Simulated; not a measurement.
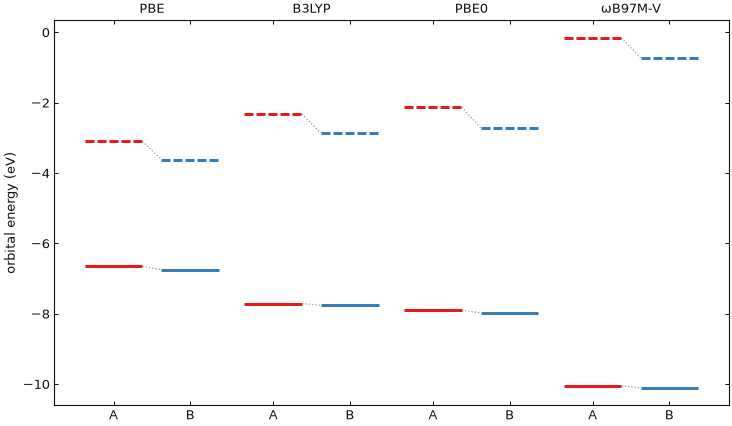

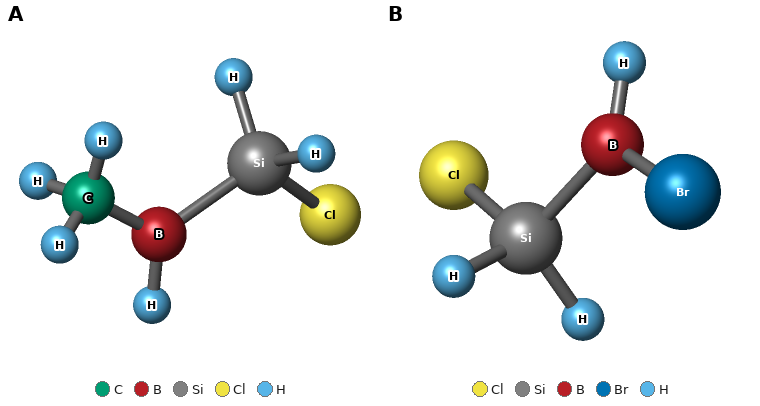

One change: A, CH₆BClSi (SMILES CB[SiH2]Cl), becomes B, BSiH₃BrCl (SMILES Cl[SiH2]BBr). CH₃ on B is replaced by Br. HOMO (solid) and LUMO (dashed) computed in def2-TZVPP at PBE0-D4/def2-TZVP geometries, both minima by their frequencies, gas phase.

### What does the change do to HOMO and LUMO?

PBE: the HOMO falls by 0.09 eV, the LUMO falls by 0.52 eV, and the separation goes from 3.56 to 3.13 eV. B3LYP: the HOMO falls by 0.05 eV, the LUMO falls by 0.55 eV, and the separation goes from 5.39 to 4.89 eV. PBE0: the HOMO falls by 0.07 eV, the LUMO falls by 0.59 eV, and the separation goes from 5.77 to 5.26 eV. ωB97M-V: the HOMO falls by 0.06 eV, the LUMO falls by 0.57 eV, and the separation goes from 9.89 to 9.38 eV.

### Do the functionals agree on the effect?

They agree on the direction for both levels; the HOMO shift lies between −0.09 and −0.05 eV and the LUMO shift between −0.59 and −0.52 eV, while the separations themselves differ by up to 6.3 eV between functionals.

Note: one conformer of each flexible molecule.
